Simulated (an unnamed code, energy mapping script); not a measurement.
## VS2 in the CdI2 structure: J from the energies of magnetic orders

Wanted: the magnetic order of VS2 in the CdI2 structure, its couplings and an estimate of its ordering temperature, by PBE+U (3.52 eV).

Calculated with the unnamed code; PBE with U = 3.52 eV on V d, ortho-atomic projectors; plane waves, U on orthogonalised atomic orbitals unless named otherwise, collinear spin, no spin–orbit coupling.

In doubt: warnings of the run leave room for a lower electronic state (step 3), so energies may not be the lowest and differences between runs may mislead.

## (1) The structure

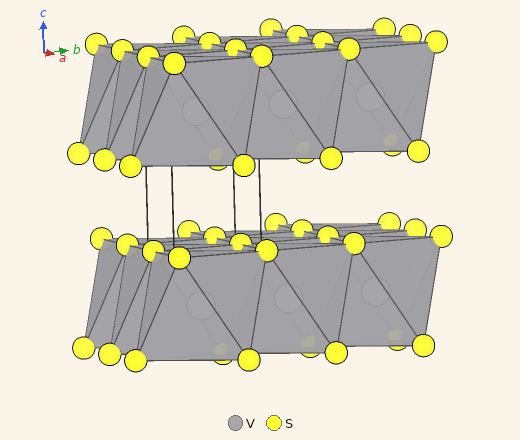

Start, viewed slightly off an axis; vanadium grey, sulfur yellow. 2×2×1 cells are drawn. Some periodic images of atoms are drawn too.

Structure file:

```cif
data_structure
_symmetry_space_group_name_H-M 'P-3m1'
_symmetry_Int_Tables_number 164
_cell_length_a 3.2389
_cell_length_b 3.2389
_cell_length_c 5.3188
_cell_angle_alpha 90.000
_cell_angle_beta 90.000
_cell_angle_gamma 120.000
_cell_volume 48.32
loop_
_atom_site_label
_atom_site_type_symbol
_atom_site_symmetry_multiplicity
_atom_site_Wyckoff_symbol
_atom_site_fract_x
_atom_site_fract_y
_atom_site_fract_z
_atom_site_occupancy
V1 V 1 a 0.00000 0.00000 0.00000 1
S1 S 2 d 0.33333 0.66667 0.26907 1
```

This cell was built for the study (CdI2 prototype, lattice guessed from radii), not taken from an experiment; the compound need not form in this structure.

The cell was relaxed beforehand in the unnamed code under PBEsol with U = 3.2 eV on V d, ortho-atomic projectors, D3(BJ) dispersion, from parallel moments.

The U corrects the self-interaction that lets semilocal functionals spread d and f electrons too far. Its value here is typed, not computed.

## (2) A run to fix the orbital filling

A corrected shell can settle in several orbital fillings. One parallel run, with an occupation width a fifth wider than the orders use, therefore is to supply the occupation matrices. All orders start from them.

Contents of input.yaml:

```yaml
crystal:
  lattice:
    - [3.238869473, 2.7548e-05, 0.0]
    - [-1.619458594, 2.80492947, 0.0]
    - [0.0, 0.0, 5.318783463]
  atoms:
    - { symbol: V, position: [0.0, 0.0, 0.0], spin: 2.0 }
    - { symbol: S, position: [0.333333333, 0.666666667, 0.269072003] }
    - { symbol: S, position: [0.666666667, 0.333333333, 0.730927997] }
magnetization:
  spin_polarized: true
kpoints:
  mp_grid: { grid: [11, 11, 6] }
hamiltonian:
  xc: pbe
  hubbard:
    sites: [{ species: V, l: d, u_eff: 3.52 }]
    projectors: ortho-atomic
scf:
  occupations: { method: fermi_dirac, width: 0.06 }
output:
  eigenvalues: true
```

Started as:

```console
$ dft run input.yaml --threads 4 --pin off --max-ram 8192MiB --backend cpu --events-out ev --progress --plain --runs-dir out
```

Numbers of over 12 decimals in the logs are rounded to 6 here.

Output:

```text
Engine: dft, aarch64-unknown-linux-gnu
Pseudopotentials: kind: paw
Pseudopotential: V, paw, valence charge 13, recommended cutoff 420 eV (normal), V.paw
Pseudopotential: S, paw, valence charge 6, recommended cutoff 420 eV (normal), S.paw
Functional definition: PBE
  parameter kappa = 0.804
  parameter beta = 0.066725
  exchange = pbe_x(kappa = kappa, mu = beta*pi^2/3)
  correlation = pbe_c(beta = beta)
Crystal: 3 atoms, lattice volume = 48.320 Å³
Basis set: ecut = 420 eV, 953 PW (Γ)
Bands: 18, of which v1, the nominal top of the filled ones, is band 13 counted from 1 (12 counted from 0)
Symmetry: 12 space group operations
Space group: P-3m1 (ITA 164), of the structure as read, at distance tolerance 3.6e-5 Å
Magnetic group: BNS 164.85 (UNI 1315), of the structure as read, at distance tolerance 3.6e-5 Å
k-points: 84 of 726
Non-local potential: V, projectors of the file, l = 0: 3, l = 1: 2, l = 2: 3, l = 3: 1
Non-local potential: S, projectors of the file, l = 0: 2, l = 1: 2, l = 2: 2
PAW form: soft (Blöchl's): semilocal exchange-correlation on the pseudo side does not see the compensation charge
PAW one-centre angular grid: V, 590 points (default); XC on 64 Gauss nodes
PAW one-centre angular grid: S, 110 points (default); XC on 64 Gauss nodes
Initial density: superposition of atomic densities (chi_scale 0.1, normalization cell, long waves kept (reshape's long-wave potential 0.02 eV rms))
Starting moments: Σ|m| = 2 μB on 1 of 3 sites
Initial wavefunctions: pseudopotential atomic-orbital guess
Functional: x = pbe(κ = 0.804, μ = 0.219515), c = pbe(β = 0.066725)
SCF iter   1: F=—  HF=-4715.466888 eV  |F-HF|=—  |Δ(HF+E_count)|=         —  Δρ=3.20e-2 (↑3.17e-2 ↓3.20e-2)  dr2=2.57e0  dr2_m=2.48e-1  M=1.202 μB ∫|m|=2.204 μB  β_m=0.30  ethr=3.10e-3  ⟨swp⟩=5.2  Hψ=14801  notcnv=0
preconditioner: auto → Kerker (q_TF=auto, 2.445 Å⁻¹)  [metal: Δε(μ)=0.027 eV  Ē_g=8.639 eV  σ=0.060 eV  W_gap=0.11  n_scr=10 (ndim 8)  ℏωp=22.0 eV  f_vac=0.000  D(μ)=1.71/eV (n_scr^D=10)]
spin=Collinear: Kerker preconditioning applied to the charge; magnetization (m = ρ↑ − ρ↓) channel mixes plain (no charge-response kernel on spin).
SCF iter   2: F=—  HF=-4715.441813 eV  |F-HF|=—  |Δ(HF+E_count)|=   2.51e-2  Δρ=2.44e-2 (↑2.40e-2 ↓2.44e-2)  dr2=1.63e0  dr2_m=1.42e-1  M=1.171 μB ∫|m|=2.227 μB  β_m=0.30  ethr=3.10e-3  ⟨swp⟩=1.5  Hψ=4739  notcnv=0  defer=7
SCF iter   3: F=—  HF=-4715.195090 eV  |F-HF|=—  |Δ(HF+E_count)|=   2.47e-1  Δρ=2.40e-2 (↑2.40e-2 ↓1.50e-2)  dr2=2.55e-1  dr2_m=1.30e-1  M=1.066 μB ∫|m|=2.131 μB  β_m=0.30  ethr=3.10e-3  ⟨swp⟩=2.7  Hψ=5094  notcnv=0  defer=7
[...]
SCF 1 converged in 23 iterations: F = -4715.372861 eV  dr2 = 9.87e-10
[...]
Starting moments: Σ|m| = 2 μB on 1 of 3 sites; this step starts from the density that it was given
[...]
spin=Collinear: Kerker preconditioning applied to the charge; magnetization (m = ρ↑ − ρ↓) channel mixes plain (no charge-response kernel on spin).
[...]
SCF 2 converged in 6 iterations: F = -4715.372861 eV  dr2 = 1.63e-9
an SCF from another whole filling of 1 corrected shell (1 electron), with the run's symmetry operations kept, reached no lower state that the run goes on to. This is no proof of a minimum. Whole fillings of corrected shells: 1 of 1 tried, 0 with no close
Symmetry: 4 space group operations
k-points: 204 of 726
[...]
spin=Collinear: Kerker preconditioning applied to the charge; magnetization (m = ρ↑ − ρ↓) channel mixes plain (no charge-response kernel on spin).
[...]
SCF 3 converged in 6 iterations: F = -4715.373162 eV  dr2 = 2.54e-8
an SCF along what the orbitals of the run's state read of its open shells (or to have them read: on a GPU, or by another smearing), with 8 of the crystal's symmetry operations given up (204 k-points in place of 84), reached no lower state that the run goes on to. This is no proof of a minimum
SCF converged after 23 iterations
Magnetization: 1.0348 μB (13.0174 up, 11.9826 down)
Absolute magnetization: 1.9481 μB (∫|ρ↑−ρ↓|, with the PAW one-centre terms)
Spin contamination: 0.2109 ħ² per cell (⟨S²⟩ above its minimum at these occupations)
Per-site moments (μB) at R_I (Å): [(1.253371, 0.971340), (-0.181274, 0.971340), (-0.181274, 0.971340)]
Free energy (F): -4715.372861 eV
Harris-Foulkes:  -4715.372861 eV  (|F-HF|=2.21e-9)
Internal energy: -4715.365061 eV  (E = F + TS)
E sigma→0 (E₀):  -4715.368961 eV
Entropy (-TS):   -0.007799 eV (-2.600 meV/atom)
Fermi energy:    10.291443 eV
--- Per-component energies (eV) ---
  E_band       = -199.330561
  E_kinetic    = 551.554755
  E_local      = -1716.531516  (includes V_loc(G=0)·N_el)
  E_nonlocal   = 10.987666
  E_hartree    = 751.467654
  E_xc         = -325.840290
  E_vxc        = -341.832128  (∫ρ·V_xc dr)
  E_hubbard    = 3.264540  (on-site DFT+U / exact-exchange correction)
  E_vhub       = -0.018685  (the Hubbard potential's part of the band-sum identity)
  E_paw        = -2312.795736  (= ΣΔE_a)
  E_vpaw       = -206.426473  (= ΣTr[D̂ρ^β])
  E_aug_tail   = 0.000266  (compensation charges beyond the density's cutoff)
  E_ewald      = -1677.472400
  E_smearing   = -0.007799  (= −TS)
  E_closure    = 0.000000  (closes the sum)
  Σ components = -4715.372861   (vs F -4715.372861, Δ=0.00e0)
--- Band table (eV; the first three rows and the last of 168) ---
  k-point 0 ↑: bands = [... 9 lower, 8.4855, 9.5371, 9.5371, 10.7160, 10.7225, 10.7225, 13.0779, 13.0779, ... 1 higher]
  k-point 1 ↑: bands = [... 9 lower, 8.2680, 9.5305, 9.5305, 10.4849, 10.6145, 10.6145, 13.2344, 13.2344, ... 1 higher]
  k-point 2 ↑: bands = [... 9 lower, 7.5939, 9.5185, 9.5185, 10.1443, 10.4216, 10.4216, 13.5316, 13.5316, ... 1 higher]
  k-point 83 ↓: bands = [... 9 lower, 6.3222, 7.8034, 8.0224, 12.1681, 12.4835, 13.3187, 13.8148, 14.4131, ... 1 higher]
Occupation matrices written to <dir>
```

Wall time 83 s (4 threads of Arm Neoverse N1, shared host); peak memory 1.1 GiB.

Read from the output:

```
final state                       : ferromagnetic
electrons in the corrected shells : 3.720 e
largest moment                    : 1.253 μB
```

## (3) Run 1 (parallel; cell A, 6 atoms)

The parallel order is the zero of energy for this cell and mesh.

Contents of input.yaml:

```yaml
crystal:
  lattice:
    - [-3.238869473, -2.7548e-05, 0.0]
    - [-4.7715e-05, 5.609886488, 0.0]
    - [1.619458594, -2.80492947, -5.318783463]
  atoms:
    - { symbol: V, position: [0.0, 0.0, 0.0], spin: 2.0 }
    - { symbol: V, position: [0.5, 0.5, 0.0], spin: 2.0 }
    - { symbol: S, position: [0.865463999, 0.198797332, 0.730927997] }
    - { symbol: S, position: [0.365463999, 0.698797332, 0.730927997] }
    - { symbol: S, position: [0.134536001, 0.801202668, 0.269072003] }
    - { symbol: S, position: [0.634536001, 0.301202668, 0.269072003] }
magnetization:
  spin_polarized: true
kpoints:
  mp_grid: { grid: [10, 7, 10] }
hamiltonian:
  xc: pbe
  hubbard:
    sites:
      - { species: V, l: d, u_eff: 3.52 }
      - { site: 0, l: d, u_eff: 3.52, starting_ns: [{ spin: up, occupation_matrix: v1_major }, { spin: down, occupation_matrix: v1_minor }] }
      - { site: 1, l: d, u_eff: 3.52, starting_ns: [{ spin: up, occupation_matrix: v1_major }, { spin: down, occupation_matrix: v1_minor }] }
    projectors: ortho-atomic
    occupation_matrices:
      v1_major:
        matrix:
          - [0.879, 0.0, 0.0, 0.0, 0.0]
          - [0.0, 0.499, 0.0, 0.0, 0.009]
          - [0.0, 0.0, 0.499, 0.009, 0.0]
          - [0.0, 0.0, 0.009, 0.381, 0.0]
          - [0.0, 0.009, 0.0, 0.0, 0.381]
      v1_minor:
        matrix:
          - [0.1, 0.0, 0.0, 0.0, 0.0]
          - [0.0, 0.275, 0.0, 0.0, 0.111]
          - [0.0, 0.0, 0.275, 0.111, 0.0]
          - [0.0, 0.0, 0.111, 0.215, 0.0]
          - [0.0, 0.111, 0.0, 0.0, 0.215]
scf:
  occupations: { method: fermi_dirac, width: 0.05 }
output:
  eigenvalues: true
```

Output:

```text
Warning: crystal.symmetry: narrowed to the stabiliser of the occupation matrices — unitary ops 8 → 4; lowered by the specified shells (site 0, l: d), (site 1, l: d); largest admitted image defect 2.2e-16, smallest excluded 5.7e-6 — at a rounding scale rather than a splitting's, so precision (not physics) most likely lowered the group: (i) a fixed point transcribed at too few decimals — re-emit the block at full precision (to 7 decimals or more, rounded to nearest) from a symmetrised source (a converged report's `n_mat` / `n_mat_spinor`) (of a frozen-density pass: in the run whose state it reads); [rest of the remark cut]
[...]
Crystal: 6 atoms, lattice volume = 96.641 Å³
Basis set: ecut = 420 eV, 1897 PW (Γ)
Bands: 33, of which v1, the nominal top of the filled ones, is band 25 counted from 1 (24 counted from 0)
Symmetry: 4 space group operations
k-points: 352 of 700
[...]
Starting moments: Σ|m| = 4 μB on 2 of 6 sites
[...]
SCF iter   1: F=—  HF=-9431.506370 eV  |F-HF|=—  |Δ(HF+E_count)|=         —  Δρ=4.13e-2 (↑4.13e-2 ↓3.74e-2)  dr2=5.56e0  dr2_m=8.39e-1  M=2.260 μB ∫|m|=3.899 μB  β_m=0.30  ethr=3.10e-3  ⟨swp⟩=6.8  Hψ=98871  notcnv=0
[...]
SCF iter  34: F=-9430.742185 eV  HF=-9430.742185 eV  |F-HF|=3.70e-8  |Δ(HF+E_count)|=   1.06e-6  Δρ=6.20e-6 (↑6.20e-6 ↓1.26e-6)  dr2=2.00e-8  dr2_m=8.90e-9  M=2.056 μB ∫|m|=3.892 μB  ethr=2.94e-11  ⟨swp⟩=1.5  Hψ=85053  notcnv=0
The SCF converged. Along the directions that its mixing steps explored, a Ritz value of the dielectric operator 1 − χ₀K read negative at each of the last 4 readings (its real part and the size of its imaginary part sum to between -0.34 and -0.0071).
SCF 1 converged in 34 iterations: F = -9430.742185 eV  dr2 = 2.00e-8
[...]
No search for a lower state was made along the close's negative reading: the input's occupations specify this state, and scf.lower_state_search is neither standard nor full (following: specified_state; scf.lower_state_search in the input reference).
SCF converged after 34 iterations
Magnetization: 2.0556 μB (26.0278 up, 23.9722 down)
Absolute magnetization: 3.8915 μB (∫|ρ↑−ρ↓|, with the PAW one-centre terms)
[...]
Per-site moments (μB) at R_I (Å): [(1.249729, 0.971340), (1.249729, 0.971340), (-0.182207, 0.971340), (-0.182207, 0.971340), (-0.182207, 0.971340), (-0.182207, 0.971340)]
Free energy (F): -9430.742185 eV
[...]
Internal energy: -9430.731209 eV  (E = F + TS)
E sigma→0 (E₀):  -9430.736697 eV
Entropy (-TS):   -0.010976 eV (-1.829 meV/atom)
Fermi energy:    10.310827 eV
[...]
--- Specified on-site occupations, and those of the state reported ---
  electrons in the specified blocks: 7.4380 specified, 7.4392 found
  site 0 (l=d) ↑: largest change of an orbital's occupation 0.0032; electrons 2.6390 specified, 2.6375 found; spectral distance 0.0019
[...]
site 1 (l=d) ↓: largest change of an orbital's occupation 0.0008; electrons 1.0800 specified, 1.0821 found; spectral distance 0.0011
[...]
--- Band table (eV; the first three rows and the last of 704) ---
  k-point 0 ↑: bands = [... 21 lower, 9.0805, 9.1648, 9.5400, 9.5415, 10.4401, 10.5623, 10.7183, 10.7239, ... 4 higher]
  k-point 1 ↑: bands = [... 21 lower, 9.0198, 9.0971, 9.5375, 9.5389, 10.4691, 10.5625, 10.6246, 10.6815, ... 4 higher]
  k-point 2 ↑: bands = [... 21 lower, 8.8884, 8.9242, 9.5310, 9.5325, 10.4091, 10.5266, 10.5630, 10.5770, ... 4 higher]
  k-point 351 ↓: bands = [... 21 lower, 8.3149, 8.7555, 8.8214, 11.1053, 11.3283, 12.4037, 12.4907, 13.5296, ... 4 higher]
Occupation matrices written to <dir>
```

The job ended after 5.3 min (4 threads; peak memory 1.9 GiB).

Spin moment in the sphere by atom:

```
atom  spin moment in the sphere (μB)
  V1                            1.25
  V2                            1.25
  S3                           -0.18
  S4                           -0.18
  S5                           -0.18
  S6                           -0.18
```

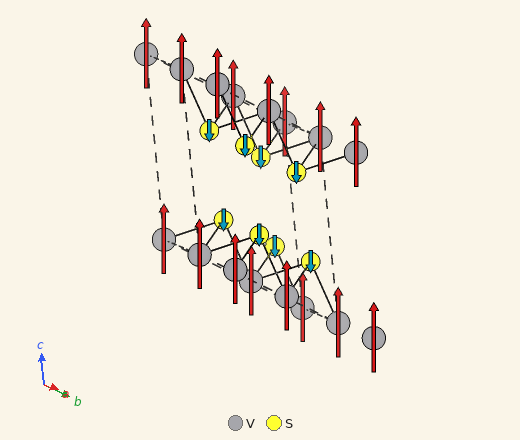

Spin moment in the sphere as arrows, the longest 1.25 μB. Up and down stand for the sign. Arrows give size and sign along the axis of quantisation, drawn up and down the page. Each arrow also spans its atom, so small moments look longer than they are. The two directions have two colours. Bonds to atoms that aren't drawn are left out. 2×1×1 cells are drawn. Some periodic images of atoms are drawn too.

The run ends ferromagnetic.

(Continued in part 2 of 3.)

[Logs and program files are shortened in this print: banners, set-up blocks, solver, clock and traceback lines can be left out without a mark of their own.]

[Logs are printed without paths, hosts, clocks, repeated set-up lines and the standing remarks that a program may print on its own settings, such as how far it seeks lower states.]

[Hosts, paths, dates, database ids (printed as entryN), source tags and the programs' standing remarks are cut or masked in the printed files.]

[Where a cell is said to come from a database of computed structures, the database is the Materials Project.]
